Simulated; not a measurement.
**BBrClH3OSi (SMILES ClBO[SiH2]Br): density, localisation and related maps**

Input

```
crystal:
  periodic: [false, false, false]
  atoms:
    - {symbol: B, position_ang: [-1.493208, -1.995478, -0.973110]}
    - {symbol: Br, position_ang: [-2.473688, 2.193253, 0.306900]}
    - {symbol: Cl, position_ang: [0.232982, -2.438651, -1.020640]}
    - {symbol: O, position_ang: [-1.857103, -0.760711, -0.599553]}
    - {symbol: Si, position_ang: [-0.985327, 0.599096, -0.120127]}
    - {symbol: H, position_ang: [-2.307927, -2.820995, -1.280234]}
    - {symbol: H, position_ang: [-0.115803, 1.045887, -1.230740]}
    - {symbol: H, position_ang: [-0.242422, 0.297070, 1.123252]}
basis:
  gaussian:
    orbitals: def2-TZVPD
hamiltonian:
  xc: pbe0
output: {forces: true, orbitals: {seedname: orbitals}}
```

Launched as:

```sh
dft run input.yaml --threads 2 --pin off --max-ram 4350MiB --events-out events.jsonl --progress --plain --runs-dir runs
```

Geometry: B3LYP-D3(BJ)/def2-SVP.

Computed with isolated molecule in a Gaussian basis; Kohn-Sham density functional theory, functional PBE0.

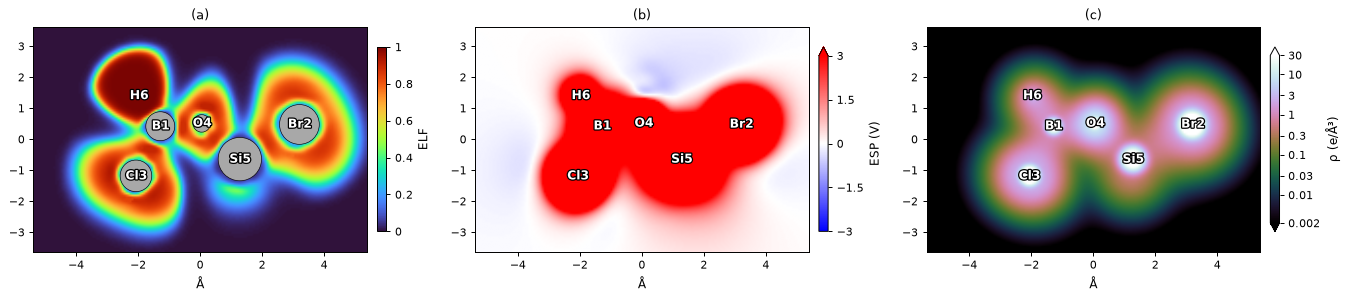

Figure 1. (a) ELF; (b) electrostatic potential; (c) total electron density on the plane of atoms B1, O4 and Si5. Grey discs cover the atomic cores in the ELF map.

### Read the bonding off the picture.

- The section cuts through B, Br, Cl, O, Si and H sites.
- B–O (1.34 Å): the density is about 2.2 e/Å³ at the midpoint; the ELF peaks at about 0.90 between the atoms; a polar covalent bond.
- Si–O (1.68 Å): ρ at the midpoint is about 1.1 e/Å³; the ELF peaks at about 0.90 between the atoms; a polar covalent bond.
- B–Cl (1.78 Å): ρ is about 1.3 e/Å³ halfway; the ELF peaks at about 0.90 between the atoms (a polar covalent bond).
- Si–Br (2.22 Å): ρ at the midpoint is about 0.79 e/Å³; the ELF peaks at about 0.85 between the atoms; a polar covalent bond.
- B–H (1.20 Å): the density is about 1.3 e/Å³ at the midpoint; the ELF climbs to about 1 towards the hydrogen, as it does in any bond to H: a covalent bond by its length.
- The ELF also peaks beside Cl3, Br2 and O4, away from the bonds: lone-pair regions.
- In this plane, outside the dense part of the molecule, the potential is most negative (−0.7 V) near O4.

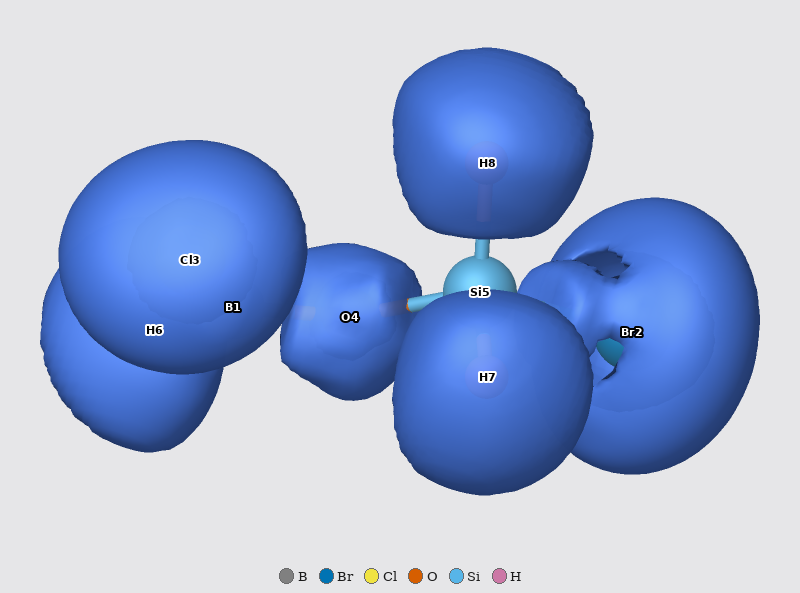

Figure 2. Isosurface of the ELF at 0.75 (blue), seen from one side. Core shells and regions of very low density are left out.

### What do the ELF domains correspond to?

The surface consists of three regions around hydrogen nuclei, one region on Br in which the atom's valence shell and bonds are merged, one region on Cl in which the atom's valence shell and bonds are merged and one region on O in which the atom's valence shell and bonds are merged.

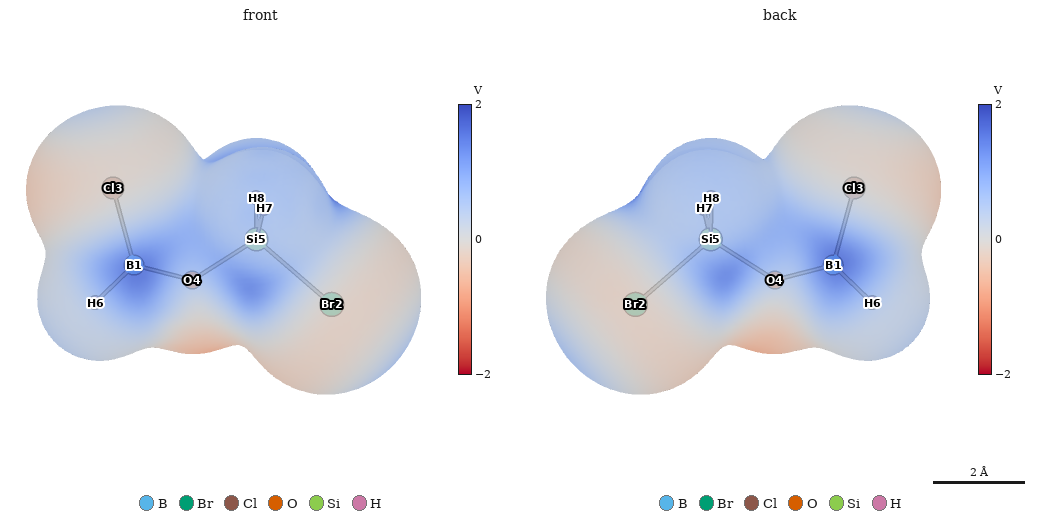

Figure 3. The electrostatic potential painted on the density surface at 0.002 e/bohr³, seen from the front and from behind; red is negative and blue positive.

### Which sites attract a positive test charge, and which a negative one?

A positive charge is drawn to the negative regions and a negative charge to the positive ones. The most negative region (about −0.6 V) lies over O4, the most positive (about +1.6 V) over B1 and Si5. Br2 shows a σ-hole: about +0.6 V at the tip opposite its bond, against about −0.2 V on its flanks.

Timing: the run behind this (8 atoms in its input) took 17 s (wall time) on 2 threads of Arm Neoverse V1. The host was shared, so the time is rough. The program was a development build.
